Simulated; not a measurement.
# Mg3SeS2: from a guess to a relaxed structure

The task: take a trial cell of Mg3SeS2 to zero force and stress.

Computed with an electronic-structure code (DFT PBE, scalar-relativistic, plane waves, PAW, unless a step's input says otherwise).

## (1) The structure to begin with

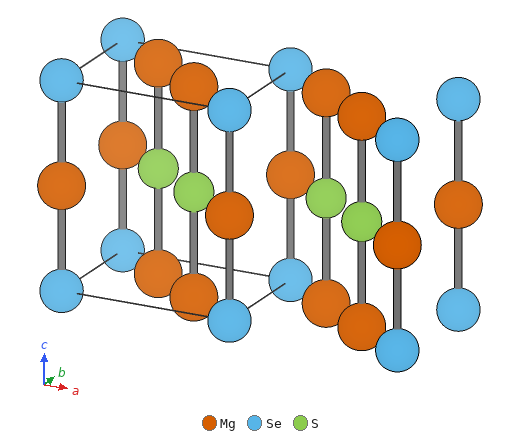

Start, viewed slightly off an axis; magnesium orange, selenium blue, sulfur green. 2×1×1 cells are drawn. Atoms on the faces are drawn again on the opposite ones.

Structure file:

```
CELL_PARAMETERS angstrom
5.69059 0.00000 0.00000
-2.84529 4.92819 0.00000
0.00000 0.00000 5.13239
ATOMIC_POSITIONS crystal
Mg 0.33333 0.66667 0.00000
Mg 0.66667 0.33333 0.00000
Mg 0.00000 0.00000 0.50000
Se 0.00000 0.00000 0.00000
S 0.33333 0.66667 0.50000
S 0.66667 0.33333 0.50000
```

Recipe of the guess: random cell by space group and Wyckoff sites (P6/mmm, No. 191). The dimensions are guesses.

## (2) A first look at the guess

Contents of input.yaml:

```yaml
crystal:
  lattice:
    - [5.69058738, 0.0, 0.0]
    - [-2.84529369, 4.92819324, 0.0]
    - [0.0, 0.0, 5.13238983]
  atoms:
    - { symbol: Mg, position: [0.33333333, 0.66666667, 0.0] }
    - { symbol: Mg, position: [0.66666667, 0.33333333, 0.0] }
    - { symbol: Mg, position: [0.0, 0.0, 0.5] }
    - { symbol: Se, position: [0.0, 0.0, 0.0] }
    - { symbol: S, position: [0.33333333, 0.66666667, 0.5] }
    - { symbol: S, position: [0.66666667, 0.33333333, 0.5] }
basis:
  ecutwfc: 420
kpoints:
  mp_grid: { grid: [6, 6, 4] }
hamiltonian:
  xc: pbe
scf:
  occupations: { method: gaussian, width: 0.1 }
  lower_state_search: "off"
output:
  forces: true
  stress: true
  eigenvalues: true
```

The run is started by

```bash
$ dft run input.yaml --threads 1 --pin off --max-ram 2560MiB --backend cpu --events-out ev --progress --plain --runs-dir out
```

The program printed (excerpt; [...] marks lines left out):

```text
[...]
SCF converged after 7 iterations
Free energy (F): -13048.056088 eV
[...]
E sigma→0 (E₀):  -13048.047058 eV
Entropy (-TS):   -0.018060 eV (-3.010 meV/atom)
Fermi energy:    5.506998 eV
[...]
--- Forces (eV/Å), atoms counted from 1 ---
  atom   1  Mg     0.00000000    -0.00000000     0.00000000
  atom   2  Mg     0.00000000     0.00000000     0.00000000
  atom   3  Mg     0.00000000    -0.00000000     0.00000000
  atom   4  Se    -0.00000000     0.00000000     0.00000000
  atom   5  S      0.00000000    -0.00000000     0.00000000
  atom   6  S      0.00000000     0.00000000     0.00000000
[...]
--- Stress (GPa, compression-positive) ---
       -4.001923       0.000000       0.000000
        0.000000      -4.001923       0.000000
        0.000000       0.000000      -9.457861
  P = ⅓ Tr σ = -5.8206 GPa (-58.206 kbar)
--- Band table (eV; the first three rows and the last of 21) ---
[...]
```

It took 10 s on 1 thread of Intel Xeon at 2.50GHz (Skylake/Cascade Lake), shared host; peak memory 0.43 GiB.

Read-out: pressure -5.8 GPa, largest force 0.00 eV/Å, gap on this mesh none (metal). A guess like this is first relaxed loosely on the coarse mesh.

## (3) Rough relaxation on the coarse mesh

Changes to input.yaml since step 2:

```diff
@@ -25 +25,6 @@
   eigenvalues: true
+relax:
+  adjacent_minimum: "off"
+  f_tol: 0.04
+  max_steps: 70
+  cell: { stress_tol: 0.4 }
```

The run is started by

```bash
$ dft run input.yaml --threads 1 --pin off --max-ram 2560MiB --backend cpu --events-out ev --progress --plain --runs-dir out
```

The program printed:

```text
Warning: RAYON_NUM_THREADS=1 ignored (pool sized by the plan → 1); use --threads N
Engine: dft, x86_64-unknown-linux-gnu
Pseudopotentials: kind: paw
Pseudopotential: Mg, paw, valence charge 10, recommended cutoff 420 eV (normal), Mg.paw
Pseudopotential: Se, paw, valence charge 16, recommended cutoff 420 eV (normal), Se.paw
Pseudopotential: S, paw, valence charge 6, recommended cutoff 420 eV (normal), S.paw
Functional definition: PBE
  parameter kappa = 0.804
  parameter beta = 0.06672455060314922
  exchange = pbe_x(kappa = kappa, mu = beta*pi^2/3)
  correlation = pbe_c(beta = beta)
Crystal: 6 atoms, lattice volume = 143.934 Å³
Basis set: ecut = 420 eV, 2837 PW (Γ), exchange–correlation on 80×80×72 points (8 copies of the dense FFT grid, shifted against one another)
Bands: 35, of which v1, the nominal top of the filled ones, is band 29 counted from 1 (28 counted from 0)
Symmetry: 24 space group operations
Space group: P6/mmm (ITA 191), of the structure as read, at distance tolerance 5.2e-5 Å
k-points: 21 of 144
Non-local potential: Mg, projectors of the file, l = 0: 3, l = 1: 2, l = 2: 1
Non-local potential: Se, projectors of the file, l = 0: 2, l = 1: 2, l = 2: 3, l = 3: 1
Non-local potential: S, projectors of the file, l = 0: 2, l = 1: 2, l = 2: 2
PAW form: soft (Blöchl's): semilocal exchange-correlation on the pseudo side does not see the compensation charge
PAW one-centre angular grid: Mg, 110 points (default); XC on 64 Gauss nodes
PAW one-centre angular grid: Se, 590 points (default); XC on 64 Gauss nodes
PAW one-centre angular grid: S, 110 points (default); XC on 64 Gauss nodes
Initial density: superposition of atomic densities (neutral atoms: chi_scale 0, normalization atom), corrected by the library's trained network
Initial wavefunctions: pseudopotential atomic-orbital guess
Functional: x = pbe(κ = 0.804, μ = 0.2195149727645171), c = pbe(β = 0.06672455060314922)
SCF iter   1: F=—  HF=-13048.066267 eV  |F-HF|=—  |Δ(HF+E_count)|=         —  Δρ=3.40e-3  dr2=5.29e-2  ethr=1.77e-3  ⟨swp⟩=7.2  Hψ=3078  notcnv=0
preconditioner: auto → Kerker (q_TF=auto, 2.345 Å⁻¹)  [metal: Δε(μ)=0.036 eV  Ē_g=7.860 eV  σ=0.100 eV  W_gap=0.20  n_scr=26 (ndim 8)  ℏωp=15.2 eV  f_vac=0.000  D(μ)=4.07/eV (n_scr^D=26)]
SCF iter   2: F=—  HF=-13048.057117 eV  |F-HF|=—  |Δ(HF+E_count)|=   9.15e-3  Δρ=1.32e-3  dr2=7.60e-3  ethr=9.11e-5  ⟨swp⟩=1.2  Hψ=908  notcnv=0
SCF iter   3: F=—  HF=-13048.056006 eV  |F-HF|=—  |Δ(HF+E_count)|=   1.11e-3  Δρ=5.63e-4  dr2=1.12e-3  ethr=1.31e-5  ⟨swp⟩=2.0  Hψ=768  notcnv=0  defer=1
SCF iter   4: F=—  HF=-13048.055867 eV  |F-HF|=—  |Δ(HF+E_count)|=   1.39e-4  Δρ=1.61e-4  dr2=5.55e-5  ethr=1.94e-6  ⟨swp⟩=2.0  Hψ=890  notcnv=0  defer=1
SCF iter   5: F=—  HF=-13048.056089 eV  |F-HF|=—  |Δ(HF+E_count)|=   2.22e-4  Δρ=7.42e-5  dr2=1.53e-5  ethr=9.57e-8  ⟨swp⟩=2.0  Hψ=1229  notcnv=0  defer=1
SCF iter   6: F=—  HF=-13048.056088 eV  |F-HF|=—  |Δ(HF+E_count)|=   1.62e-6  Δρ=2.63e-5  dr2=1.05e-6  ethr=2.63e-8  ⟨swp⟩=2.0  Hψ=1234  notcnv=0  defer=1
SCF iter   7: F=-13048.056088 eV  HF=-13048.056088 eV  |F-HF|=2.06e-8  |Δ(HF+E_count)|=   5.52e-7  Δρ=7.05e-6  dr2=7.14e-8  ethr=1.72e-10  ⟨swp⟩=7.7  Hψ=3483  notcnv=0
SCF 1 converged in 7 iterations: F = -13048.056088 eV  dr2 = 7.14e-8
relax step   1: F+E_penalty+E_count = -13048.05608808 eV  Δ(F+E_penalty+E_count) = +0.000e0 eV  max|allowed force component| = 1.110e-16 eV/Å  Δτ_max = 0.0000 Å  P = -5.821 GPa  Ω = 143.934 Å³  (7 SCF iters, dr2 threshold 1.00e-7 eV, accepted)
Crystal: 6 atoms, lattice volume = 125.637 Å³
Basis set: ecut = 420 eV, 2435 PW (Γ), exchange–correlation on 80×80×72 points (8 copies of the dense FFT grid, shifted against one another)
Initial density: handed on by an earlier stage of this run
Initial wavefunctions: those handed on with the density
iter 1 solved again at ethr=9.67e-5 eV; its pass at ethr=3.10e-3 eV (dr2=5.61e-2 eV) is discarded
SCF iter   1: F=—  HF=-13048.472084 eV  |F-HF|=—  |Δ(HF+E_count)|=         —  Δρ=5.34e-3  dr2=5.52e-2  ethr=9.67e-5  ⟨swp⟩=1.0  Hψ=3468  notcnv=0
preconditioner: auto → Kerker (q_TF=auto, 2.399 Å⁻¹)  [metal: Δε(μ)=0.043 eV  Ē_g=8.432 eV  σ=0.100 eV  W_gap=0.24  n_scr=26 (ndim 8)  ℏωp=16.2 eV  f_vac=0.000  D(μ)=3.62/eV (n_scr^D=20)]
SCF iter   2: F=—  HF=-13048.455566 eV  |F-HF|=—  |Δ(HF+E_count)|=   1.65e-2  Δρ=3.10e-3  dr2=1.93e-2  ethr=9.53e-5  ⟨swp⟩=2.0  Hψ=960  notcnv=0
SCF iter   3: F=—  HF=-13048.448799 eV  |F-HF|=—  |Δ(HF+E_count)|=   6.77e-3  Δρ=9.16e-4  dr2=1.67e-3  ethr=3.33e-5  ⟨swp⟩=2.0  Hψ=1077  notcnv=0
SCF iter   4: F=—  HF=-13048.448352 eV  |F-HF|=—  |Δ(HF+E_count)|=   4.47e-4  Δρ=4.15e-4  dr2=3.12e-4  ethr=2.88e-6  ⟨swp⟩=2.0  Hψ=1248  notcnv=0
SCF iter   5: F=—  HF=-13048.448480 eV  |F-HF|=—  |Δ(HF+E_count)|=   1.28e-4  Δρ=1.48e-4  dr2=4.48e-5  ethr=5.37e-7  ⟨swp⟩=2.0  Hψ=1244  notcnv=0
SCF iter   6: F=—  HF=-13048.448476 eV  |F-HF|=—  |Δ(HF+E_count)|=   3.97e-6  Δρ=5.17e-5  dr2=6.19e-6  ethr=7.72e-8  ⟨swp⟩=2.3  Hψ=1312  notcnv=0
SCF iter   7: F=—  HF=-13048.448475 eV  |F-HF|=—  |Δ(HF+E_count)|=   8.66e-7  Δρ=1.41e-5  dr2=8.66e-7  ethr=1.07e-8  ⟨swp⟩=2.0  Hψ=973  notcnv=0
SCF iter   8: F=-13048.448474 eV  HF=-13048.448475 eV  |F-HF|=5.31e-8  |Δ(HF+E_count)|=   2.68e-7  Δρ=5.64e-6  dr2=7.43e-8  ethr=1.03e-9  ⟨swp⟩=5.2  Hψ=2689  notcnv=0
SCF 2 converged in 8 iterations: F = -13048.448474 eV  dr2 = 7.43e-8
relax step   2: F+E_penalty+E_count = -13048.44847450 eV  Δ(F+E_penalty+E_count) = -3.924e-1 eV  max|allowed force component| = 2.591e-16 eV/Å  Δτ_max = 0.0000 Å  P = -0.876 GPa  Ω = 125.637 Å³  energy of the carried Pulay correction = +4.322e-4 eV  (8 SCF iters, dr2 threshold 6.00e-7 eV, accepted)
Crystal: 6 atoms, lattice volume = 122.566 Å³
Basis set: ecut = 420 eV, 2399 PW (Γ), exchange–correlation on 80×80×72 points (8 copies of the dense FFT grid, shifted against one another)
iter 1 solved again at ethr=4.49e-6 eV; its pass at ethr=3.10e-3 eV (dr2=2.60e-3 eV) is discarded
SCF iter   1: F=—  HF=-13048.455199 eV  |F-HF|=—  |Δ(HF+E_count)|=         —  Δρ=1.11e-3  dr2=2.56e-3  ethr=4.49e-6  ⟨swp⟩=1.0  Hψ=3384  notcnv=0
preconditioner: auto → Kerker (q_TF=auto, 2.408 Å⁻¹)  [metal: Δε(μ)=0.044 eV  Ē_g=8.565 eV  σ=0.100 eV  W_gap=0.24  n_scr=26 (ndim 8)  ℏωp=16.4 eV  f_vac=0.000  D(μ)=3.57/eV (n_scr^D=20)]
SCF iter   2: F=—  HF=-13048.454491 eV  |F-HF|=—  |Δ(HF+E_count)|=   7.08e-4  Δρ=6.17e-4  dr2=7.78e-4  ethr=4.41e-6  ⟨swp⟩=1.5  Hψ=748  notcnv=0
SCF iter   3: F=—  HF=-13048.454222 eV  |F-HF|=—  |Δ(HF+E_count)|=   2.69e-4  Δρ=1.94e-4  dr2=7.24e-5  ethr=1.34e-6  ⟨swp⟩=2.0  Hψ=903  notcnv=0
SCF iter   4: F=—  HF=-13048.454378 eV  |F-HF|=—  |Δ(HF+E_count)|=   1.56e-4  Δρ=7.57e-5  dr2=9.47e-6  ethr=1.25e-7  ⟨swp⟩=2.0  Hψ=1267  notcnv=0
SCF iter   5: F=—  HF=-13048.454376 eV  |F-HF|=—  |Δ(HF+E_count)|=   2.77e-6  Δρ=3.04e-5  dr2=1.64e-6  ethr=1.63e-8  ⟨swp⟩=2.0  Hψ=1256  notcnv=0
SCF iter   6: F=-13048.454376 eV  HF=-13048.454376 eV  |F-HF|=4.65e-8  |Δ(HF+E_count)|=   1.28e-7  Δρ=9.54e-6  dr2=1.54e-7  ethr=1.03e-9  ⟨swp⟩=5.2  Hψ=2826  notcnv=0
SCF 3 converged in 6 iterations: F = -13048.454376 eV  dr2 = 1.54e-7
relax step   3: F+E_penalty+E_count = -13048.45437552 eV  Δ(F+E_penalty+E_count) = -5.901e-3 eV  max|allowed force component| = 1.866e-16 eV/Å  Δτ_max = 0.0000 Å  P = +0.284 GPa  Ω = 122.566 Å³  energy of the carried Pulay correction = +5.108e-4 eV  (6 SCF iters, dr2 threshold 6.00e-7 eV, accepted)
Crystal: 6 atoms, lattice volume = 122.906 Å³
iter 1 solved again at ethr=5.21e-7 eV; its pass at ethr=3.10e-3 eV (dr2=3.02e-4 eV) is discarded
SCF iter   1: F=—  HF=-13048.454914 eV  |F-HF|=—  |Δ(HF+E_count)|=         —  Δρ=2.97e-4  dr2=3.01e-4  ethr=5.21e-7  ⟨swp⟩=2.1  Hψ=3273  notcnv=0
preconditioner: auto → Kerker (q_TF=auto, 2.407 Å⁻¹)  [metal: Δε(μ)=0.043 eV  Ē_g=8.560 eV  σ=0.100 eV  W_gap=0.24  n_scr=26 (ndim 8)  ℏωp=16.4 eV  f_vac=0.000  D(μ)=3.61/eV (n_scr^D=20)]
SCF iter   2: F=—  HF=-13048.455045 eV  |F-HF|=—  |Δ(HF+E_count)|=   1.31e-4  Δρ=1.34e-4  dr2=5.77e-5  ethr=5.19e-7  ⟨swp⟩=1.4  Hψ=752  notcnv=0
SCF iter   3: F=—  HF=-13048.455033 eV  |F-HF|=—  |Δ(HF+E_count)|=   1.20e-5  Δρ=5.31e-5  dr2=8.73e-6  ethr=9.94e-8  ⟨swp⟩=1.1  Hψ=742  notcnv=0
SCF iter   4: F=-13048.455031 eV  HF=-13048.455032 eV  |F-HF|=6.55e-7  |Δ(HF+E_count)|=   1.46e-6  Δρ=1.56e-5  dr2=5.30e-7  ethr=1.03e-9  ⟨swp⟩=3.3  Hψ=3320  notcnv=0
SCF 4 converged in 4 iterations: F = -13048.455031 eV  dr2 = 5.30e-7
relax step   4: F+E_penalty+E_count = -13048.45503131 eV  Δ(F+E_penalty+E_count) = -6.558e-4 eV  max|allowed force component| = 2.228e-16 eV/Å  Δτ_max = 0.0000 Å  P = +0.066 GPa  Ω = 122.906 Å³  energy of the carried Pulay correction = +5.022e-4 eV  (4 SCF iters, dr2 threshold 6.00e-7 eV, accepted)
Basis set: ecut = 420 eV, 2399 PW (Γ), exchange–correlation on 72×72×72 points (8 copies of the dense FFT grid, shifted against one another)
Initial wavefunctions: pseudopotential atomic-orbital guess (no wavefunctions were taken with the density)
iter 1 solved again at ethr=2.73e-7 eV; its pass at ethr=3.10e-3 eV (dr2=1.59e-4 eV) is discarded
SCF iter   1: F=—  HF=-13048.454274 eV  |F-HF|=—  |Δ(HF+E_count)|=         —  Δρ=4.92e-5  dr2=9.41e-7  ethr=2.73e-7  ⟨swp⟩=2.9  Hψ=4680  notcnv=0
preconditioner: auto → Kerker (q_TF=auto, 2.407 Å⁻¹)  [metal: Δε(μ)=0.043 eV  Ē_g=8.562 eV  σ=0.100 eV  W_gap=0.24  n_scr=26 (ndim 8)  ℏωp=16.4 eV  f_vac=0.000  D(μ)=3.58/eV (n_scr^D=20)]
SCF iter   2: F=—  HF=-13048.454430 eV  |F-HF|=—  |Δ(HF+E_count)|=   1.56e-4  Δρ=2.63e-5  dr2=3.93e-7  ethr=1.62e-9  ⟨swp⟩=2.0  Hψ=1348  notcnv=0
SCF iter   3: F=—  HF=-13048.454430 eV  |F-HF|=—  |Δ(HF+E_count)|=   3.74e-7  Δρ=5.31e-6  dr2=6.68e-8  ethr=6.77e-10  ⟨swp⟩=2.0  Hψ=956  notcnv=0
SCF iter   4: F=—  HF=-13048.454430 eV  |F-HF|=—  |Δ(HF+E_count)|=   1.55e-8  Δρ=1.82e-6  dr2=1.35e-8  ethr=1.15e-10  ⟨swp⟩=2.0  Hψ=1272  notcnv=0
SCF iter   5: F=-13048.454430 eV  HF=-13048.454430 eV  |F-HF|=2.60e-9  |Δ(HF+E_count)|=   4.11e-9  Δρ=9.51e-7  dr2=2.84e-9  ethr=6.62e-12  ⟨swp⟩=4.3  Hψ=2668  notcnv=0
SCF 5 converged in 5 iterations: F = -13048.454430 eV  dr2 = 2.84e-9
relax step   5: F+E_penalty+E_count = -13048.45443029 eV  Δ(F+E_penalty+E_count) = +6.010e-4 eV  max|allowed force component| = 1.496e-16 eV/Å  Δτ_max = 0.0000 Å  P = +0.067 GPa  Ω = 122.906 Å³  stress off target by 1.97e-1 GPa  SCF on the basis re-selected at this cell (its energy is not comparable with the rows above)  (5 SCF iters)
basis re-selected at this cell: Δ(F+E_penalty+E_count) = +6.010e-4 eV, ΔP = +0.001 GPa vs the last step (what re-selecting the basis moved, of the pressure what is left beyond the Pulay correction that the steps carried, after the strain that the cell walked since its last selection, with what the two solves' SCF thresholds leave and, on support functions, any second-order correction that the steps lacked; it is no measure of the basis error at this ecutwfc). The dense FFT grid was sized anew with the basis: this SCF ran on 36×36×36 points, the steps before it on 40×40×36, so part of this shift can come from that change (see relax.cell in the input reference). This SCF's stress stands 1.97e-1 GPa from its target on what of the cell is left free (relax.cell.stress_tol is 4.00e-1 GPa) and its largest allowed force component is 1.50e-16 eV/Å (relax.f_tol is 4.00e-2 eV/Å): within both
SCF converged after 5 iterations
Free energy (F): -13048.454430 eV
Harris-Foulkes:  -13048.454430 eV  (|F-HF|=2.60e-9)
Internal energy: -13048.436510 eV  (E = F + TS)
E sigma→0 (E₀):  -13048.445470 eV
Entropy (-TS):   -0.017920 eV (-2.987 meV/atom)
Fermi energy:    7.285289 eV
--- Per-component energies (eV) ---
  E_band       = -1437.522811
  E_kinetic    = 560.054541
  E_local      = -7704.060930  (includes V_loc(G=0)·N_el)
  E_nonlocal   = -252.807391
  E_hartree    = 3111.348234
  E_xc         = -386.033322
  E_vxc        = -386.172398  (∫ρ·V_xc dr)
  E_paw        = -3990.051128  (= ΣΔE_a)
  E_vpaw       = 122.768311  (= ΣTr[D̂ρ^β])
  E_aug_tail   = -0.000613  (compensation charges beyond the density's cutoff)
  E_ewald      = -4386.885901
  E_smearing   = -0.017920  (= −TS)
  E_closure    = 0.000000  (closes the sum)
  Σ components = -13048.454430   (vs F -13048.454430, Δ=0.00e0)
--- Forces (eV/Å), atoms counted from 1 ---
  atom   1  Mg     0.00000000    -0.00000000     0.00000000
  atom   2  Mg     0.00000000     0.00000000    -0.00000000
  atom   3  Mg    -0.00000000     0.00000000     0.00000000
  atom   4  Se     0.00000000     0.00000000     0.00000000
  atom   5  S     -0.00000000    -0.00000000     0.00000000
  atom   6  S      0.00000000     0.00000000    -0.00000000
  max |Σ_I F_I| component: 1.85e-17 eV/Å
--- Stress (GPa, compression-positive) ---
        0.002410       0.000000       0.000000
        0.000000       0.002410       0.000000
        0.000000      -0.000000       0.197209
  P = ⅓ Tr σ = 0.0673 GPa (0.673 kbar)
--- Band table (eV; the first three rows and the last of 21) ---
  k-point 0: bands = ["-69.6702", "-69.6680", "-69.2495", "-40.8493", "-40.8493", "-40.8097", "-40.8097", "-40.8072", "-36.4731", "-36.4731", "-36.4579", "-36.4579", "-36.3449", "-36.3419", "-36.0114", "-36.0006", "-36.0006", "-6.7040", "-5.3644", "-4.0193", "2.1892", "3.2450", "3.2450", "3.6430", "3.6430", "4.4945", "4.7585", "5.5926", "6.6266", "6.6266", "8.6896", "9.6031", "9.6031", "11.2448", "12.4923"]
  k-point 1: bands = ["-69.6702", "-69.6680", "-69.2495", "-40.8493", "-40.8493", "-40.8097", "-40.8097", "-40.8076", "-36.4731", "-36.4731", "-36.4579", "-36.4579", "-36.3450", "-36.3420", "-36.0108", "-36.0005", "-36.0005", "-6.5545", "-5.4815", "-3.9798", "1.9264", "3.4133", "3.4133", "3.4333", "3.7640", "3.7640", "4.4124", "6.1718", "6.1718", "7.1114", "8.6075", "8.6075", "9.9459", "12.3689", "12.5824"]
  k-point 2: bands = ["-69.6702", "-69.6680", "-69.2495", "-40.8493", "-40.8493", "-40.8097", "-40.8097", "-40.8081", "-36.4731", "-36.4731", "-36.4579", "-36.4579", "-36.3451", "-36.3421", "-36.0101", "-36.0005", "-36.0005", "-6.3457", "-5.6612", "-3.9392", "1.8520", "2.6699", "3.6313", "3.6313", "3.9028", "3.9028", "4.1097", "5.7048", "5.7048", "7.9362", "7.9362", "8.7764", "11.5487", "12.5771", "12.6851"]
  k-point 20: bands = ["-69.6691", "-69.6691", "-69.2495", "-40.8493", "-40.8493", "-40.8097", "-40.8097", "-40.8081", "-36.4747", "-36.4656", "-36.4656", "-36.4564", "-36.3436", "-36.3436", "-36.0101", "-36.0005", "-36.0005", "-6.2506", "-4.8774", "-4.8774", "1.4773", "1.5792", "1.5792", "4.5462", "4.7744", "4.7744", "5.0140", "5.0140", "7.6122", "8.1894", "10.5865", "10.5865", "11.9474", "12.0770", "12.0770"]
--- Relaxed structure (4 steps of the walk, 4 accepted, 1 SCFs on fresh bases) ---
  F+E_penalty+E_count = -13048.45443029 eV   max|allowed force component| = 1.496e-16 eV/Å   (the final SCF, on the basis selected at the relaxed cell)
  cell:  # Å, volume = 122.9062 Å³
    - [5.361298265728418, 4.356805691571182e-36, 0.0]
    - [-2.680649132864209, 4.643020495386263, 0.0]
    - [0.0, 0.0, 4.937455671464112]
  atoms:
    - { symbol: Mg, position: [0.33333333333333337, 0.6666666666666667, 0.0] }
    - { symbol: Mg, position: [0.6666666666666665, 0.33333333333333337, 0.0] }
    - { symbol: Mg, position: [-1.1129676182193276e-34, 1.9105698688205145e-34, 0.5000000000000001] }
    - { symbol: Se, position: [1.3608357802678176e-35, 3.473763397855482e-35, 0.0] }
    - { symbol: S, position: [0.33333333333333337, 0.6666666666666667, 0.5000000000000001] }
    - { symbol: S, position: [0.6666666666666665, 0.33333333333333337, 0.5000000000000001] }
```

Wall time 63 s (1 thread of Intel Xeon at 2.50GHz (Skylake/Cascade Lake), shared host); peak memory 0.46 GiB.

The steps of the relaxation:

```csv
step,energy from step 1 (eV/cell),largest force component (eV/Å),pressure (GPa),volume (Å³)
1,0.0000,0.0000,-5.82,143.93
2,-0.3924,0.0000,-0.88,125.64
3,-0.3983,0.0000,0.28,122.57
4,-0.3989,0.0000,0.07,122.91
5,-0.3983,0.0000,0.07,122.91
```

Step 1 is the start. Step 5 repeats the geometry before it on a plane-wave basis chosen anew for that cell, so its energy need not be comparable with the rows above.

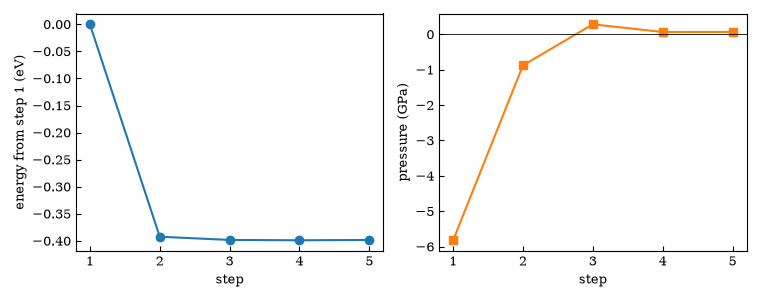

Energy and pressure along the relaxation.

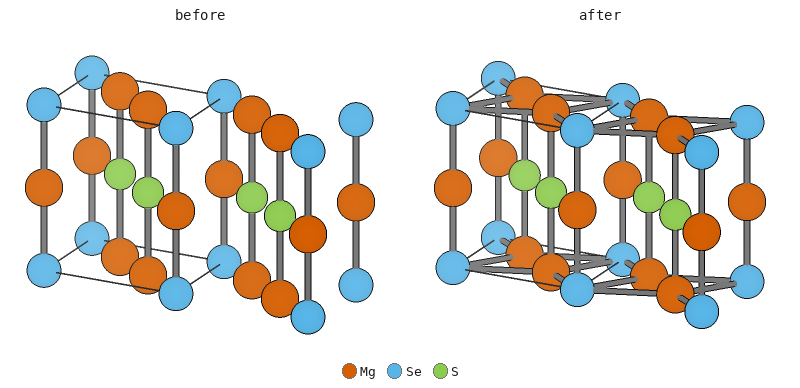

The structure before (left) and after (right) the relaxation, drawn at the same scale.

|  | before | after | change |
| --- | --- | --- | --- |
| a (Å) | 5.691 | 5.361 | -5.8 % |
| b (Å) | 5.691 | 5.361 | -5.8 % |
| c (Å) | 5.132 | 4.937 | -3.8 % |
| volume (Å³/atom) | 23.99 | 20.48 | -14.6 % |
| shortest distance (Å) | 2.566 | 2.469 | -3.8 % |
| space group (0.01 Å) | P6/mmm | P6/mmm | same |

The run keeps the 24 symmetry operations of the start, so it could not have lowered the symmetry.

(Part 1 of 2 ends here.)
